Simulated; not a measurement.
Single-point calculation of Pt2Br3

System: Pt2Br3 (5 atoms in the cell).
Method: DFT, PBE, plane waves, PAW, no spin polarisation.

The structure was built on a prototype by a generator; it need not be a known phase. Some settings of this run were made unusual or wrong on purpose. Figures and captions count atoms from 1; the log counts them from 0 in places.

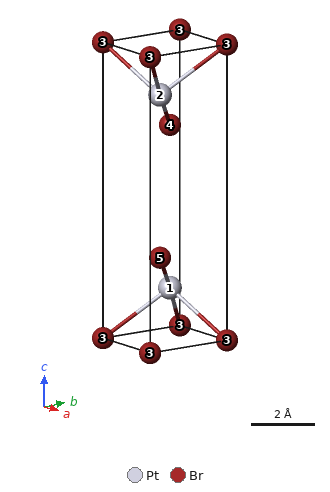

Figure 1. The structure as given in the input (ball-and-stick view of the cell of the calculation, seen slightly off an axis; atoms are numbered from 1 in the order of the input). Near neighbours in the crystal (not all of them lie inside the picture): Pt has 6 Br at 2.62 to 2.74 Å; Br has 6 Pt at 2.74 Å; Br has 3 Pt at 2.62 Å.

Input:
```yaml
crystal:
  lattice:
    - [3.9785085026, 0.0, 0.0]
    - [-1.9892542513, 3.4454894324, 0.0]
    - [0.0, 0.0, 9.4868586349]
  atoms:
    - { symbol: Pt, position: [0.3333333333, 0.6666666667, 0.1584178582] }
    - { symbol: Pt, position: [0.6666666667, 0.3333333333, 0.8415821418] }
    - { symbol: Br, position: [0.0, 0.0, 0.0] }
    - { symbol: Br, position: [0.3333333333, 0.6666666667, 0.7089335412] }
    - { symbol: Br, position: [0.6666666667, 0.3333333333, 0.2910664588] }
basis:
  ecutwfc: 420
kpoints:
  mp_grid: { grid: [1, 1, 1] }
hamiltonian:
  xc: pbe
scf:
  occupations: { method: gaussian, width: 0.1 }
  max_iter: 100
output:
  forces: true
  eigenvalues: true
  stress: true
```

Run on 1 thread of Intel Xeon (Granite Rapids), 192 GiB of memory available, shared host.

Command:
```bash
dft run input.yaml --threads 1 --pin off --max-ram 2560MiB --backend cpu --events-out ev --progress --plain --runs-dir out
```

What the program printed:
```
Engine: dft, x86_64-unknown-linux-gnu
Pseudopotentials: kind: paw
Pseudopotential: Pt, paw, valence charge 18, recommended cutoff 420 eV (normal), Pt.paw
Pseudopotential: Br, paw, valence charge 7, recommended cutoff 420 eV (normal), Br.paw
Functional definition: PBE
  parameter kappa = 0.804
  parameter beta = 0.06672455060314922
  exchange = pbe_x(kappa = kappa, mu = beta*pi^2/3)
  correlation = pbe_c(beta = beta)
Crystal: 5 atoms, lattice volume = 130.045 Å³
Basis set: ecut = 420 eV, 2587 PW (Γ), exchange–correlation on 54×54×128 points (8 copies of the dense FFT grid, shifted against one another)
Bands: 35, of which v1, the nominal top of the filled ones, is band 29 counted from 1 (28 counted from 0)
Symmetry: 12 space group operations
Space group: P-3m1 (ITA 164), of the structure as read, at distance tolerance 5.1e-5 Å
k-points: 1
Non-local potential: Pt, projectors of the file, l = 0: 3, l = 1: 2, l = 2: 2, l = 3: 1
Non-local potential: Br, projectors of the file, l = 0: 2, l = 1: 2, l = 2: 2
PAW form: soft (Blöchl's): semilocal exchange-correlation on the pseudo side does not see the compensation charge
PAW one-centre angular grid: Pt, 590 points (default); XC on 64 Gauss nodes
PAW one-centre angular grid: Br, 110 points (default); XC on 64 Gauss nodes
Initial density: superposition of atomic densities (neutral atoms: chi_scale 0, normalization atom), corrected by the library's trained network
Initial wavefunctions: pseudopotential atomic-orbital guess
Functional: x = pbe(κ = 0.804, μ = 0.2195149727645171), c = pbe(β = 0.06672455060314922)
SCF iter   1: F=—  HF=-33388.517487 eV  |F-HF|=—  |Δ(HF+E_count)|=         —  Δρ=3.63e-2  dr2=2.33e0  ethr=1.77e-3  ⟨swp⟩=7.0  Hψ=158  notcnv=0
preconditioner: auto → LDOS  [insulator: Δε(μ)=1.326 eV  Ē_g=8.437 eV  σ=0.100 eV  W_gap=0.76  n_scr=36 (ndim 8)  ℏωp=20.8 eV  f_vac=0.165  D(μ)=18.97/eV (n_scr^D=308)  ε∞_Penn≈7.1  β→1.0]
SCF iter   2: F=—  HF=-33388.288418 eV  |F-HF|=—  |Δ(HF+E_count)|=   2.29e-1  Δρ=3.07e-2  dr2=1.89e0  ethr=1.77e-3  ⟨swp⟩=2.0  Hψ=63  notcnv=0
SCF iter   3: F=—  HF=-33388.149524 eV  |F-HF|=—  |Δ(HF+E_count)|=   1.39e-1  Δρ=1.97e-2  dr2=9.74e-1  ethr=1.77e-3  ⟨swp⟩=2.0  Hψ=45  notcnv=0
SCF iter   4: F=—  HF=-33388.085086 eV  |F-HF|=—  |Δ(HF+E_count)|=   6.44e-2  Δρ=2.01e-2  dr2=7.82e-1  ethr=1.71e-3  ⟨swp⟩=2.0  Hψ=47  notcnv=0
SCF iter   5: F=—  HF=-33387.981026 eV  |F-HF|=—  |Δ(HF+E_count)|=   1.04e-1  Δρ=8.29e-3  dr2=1.81e-1  ethr=1.37e-3  ⟨swp⟩=2.0  Hψ=39  notcnv=0
SCF iter   6: F=—  HF=-33387.959164 eV  |F-HF|=—  |Δ(HF+E_count)|=   2.19e-2  Δρ=5.64e-3  dr2=6.62e-2  ethr=3.17e-4  ⟨swp⟩=2.0  Hψ=59  notcnv=0
SCF iter   7: F=—  HF=-33387.945611 eV  |F-HF|=—  |Δ(HF+E_count)|=   1.36e-2  Δρ=1.41e-3  dr2=5.81e-3  ethr=1.16e-4  ⟨swp⟩=3.0  Hψ=64  notcnv=0
SCF iter   8: F=—  HF=-33387.945079 eV  |F-HF|=—  |Δ(HF+E_count)|=   5.32e-4  Δρ=7.20e-4  dr2=3.03e-3  ethr=1.02e-5  ⟨swp⟩=2.0  Hψ=52  notcnv=0
SCF iter   9: F=—  HF=-33387.944948 eV  |F-HF|=—  |Δ(HF+E_count)|=   1.32e-4  Δρ=5.11e-4  dr2=1.77e-3  ethr=5.32e-6  ⟨swp⟩=1.0  Hψ=35  notcnv=0
SCF iter  10: F=—  HF=-33387.944755 eV  |F-HF|=—  |Δ(HF+E_count)|=   1.93e-4  Δρ=2.72e-4  dr2=4.61e-4  ethr=3.11e-6  ⟨swp⟩=1.0  Hψ=35  notcnv=0
SCF iter  11: F=—  HF=-33387.944737 eV  |F-HF|=—  |Δ(HF+E_count)|=   1.80e-5  Δρ=9.38e-5  dr2=3.11e-5  ethr=8.09e-7  ⟨swp⟩=2.0  Hψ=55  notcnv=0
SCF iter  12: F=—  HF=-33387.944761 eV  |F-HF|=—  |Δ(HF+E_count)|=   2.48e-5  Δρ=2.56e-5  dr2=1.29e-6  ethr=5.46e-8  ⟨swp⟩=2.0  Hψ=58  notcnv=0
SCF iter  13: F=-33387.944762 eV  HF=-33387.944762 eV  |F-HF|=1.63e-8  |Δ(HF+E_count)|=   1.78e-7  Δρ=6.22e-6  dr2=4.89e-8  ethr=1.75e-10  ⟨swp⟩=4.0  Hψ=167  notcnv=0
SCF 1 converged in 13 iterations: F = -33387.944762 eV  dr2 = 4.89e-8
  greatest PAW one-centre occupation: 1.000 electrons in one spin orbital (limit 2), on the Pt atom at site 1 (counted from 0), in its partial waves of l = 0
```

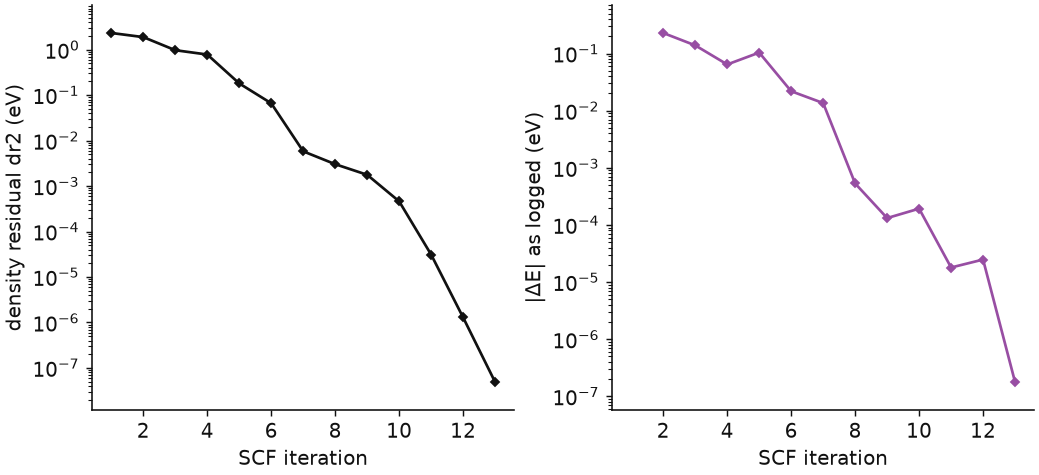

Figure 2. Convergence of the self-consistent field: density residual dr2 and size of the energy change against the SCF iteration. The residual falls at every step.

```
SCF converged after 13 iterations
Free energy (F): -33387.944762 eV
Harris-Foulkes:  -33387.944762 eV  (|F-HF|=1.63e-8)
Internal energy: -33387.852415 eV  (E = F + TS)
E sigma→0 (E₀):  -33387.898588 eV
Entropy (-TS):   -0.092347 eV (-18.469 meV/atom)
Fermi energy:    9.144544 eV
--- Per-component energies (eV) ---
  E_band       = -759.601054
  E_kinetic    = 1694.101093
  E_local      = -8434.744491  (includes V_loc(G=0)·N_el)
  E_nonlocal   = 616.092080
  E_hartree    = 3446.773890
  E_xc         = -1317.906113
  E_vxc        = -916.994216  (∫ρ·V_xc dr)
  E_paw        = -25648.327298  (= ΣΔE_a)
  E_vpaw       = -611.612492  (= ΣTr[D̂ρ^β])
  E_aug_tail   = 0.000377  (compensation charges beyond the density's cutoff)
  E_ewald      = -3743.841952
  E_smearing   = -0.092347  (= −TS)
  E_closure    = 0.000000  (closes the sum)
  Σ components = -33387.944762   (vs F -33387.944762, Δ=0.00e0)
--- Forces (eV/Å), atoms counted from 1 ---
  atom   1  Pt    -0.00000000    -0.00000000    -2.96230959
  atom   2  Pt     0.00000000     0.00000000     2.96230959
  atom   3  Br     0.00000000     0.00000000     0.00000000
  atom   4  Br    -0.00000000    -0.00000000    -2.62265484
  atom   5  Br     0.00000000     0.00000000     2.62265484
  max |Σ_I F_I| component: 4.14e-25 eV/Å
--- Stress (GPa, compression-positive) ---
        9.896116      -0.000000       0.000000
        0.000000       9.896116       0.000000
        0.000000       0.000000       8.649570
  P = ⅓ Tr σ = 9.4806 GPa (94.806 kbar)
--- Band table (eV) ---
  k-point 0: bands = ["-89.9592", "-89.9591", "-44.3588", "-44.3588", "-44.3579", "-44.3579", "-43.9464", "-43.9417", "-8.3433", "-7.3634", "-7.0729", "1.5984", "2.4331", "2.4331", "3.3536", "3.3545", "3.3545", "5.2319", "5.2319", "5.4529", "5.4529", "5.5954", "5.7272", "5.7272", "6.0880", "6.8119", "7.8875", "7.8875", "9.1932", "9.1932", "9.3131", "11.7738", "11.7847", "14.5088", "14.5088"]
```

Outcome:

| quantity | value |
| --- | --- |
| outcome | converged |
| space group (tolerance 0.01 Å) | P-3m1 (164) |
| electrons treated | 57 |
| free energy | −33387.9448 eV |
| Fermi energy | 9.145 eV |
| gap on the k-point mesh | none (metallic) |
| pressure | 9.48 GPa |
| largest force (length of the vector) | 2.962 eV/Å |
| wall time | 0.63 s |
| peak memory | 0.32 GiB |

What went wrong:

A setting was made wrong on purpose: one k-point for a small cell (`kpoints.mp_grid.grid`). One point cannot sample the zone of a small cell. The run converged all the same; its numbers are those of the faulty input and shouldn't be used.
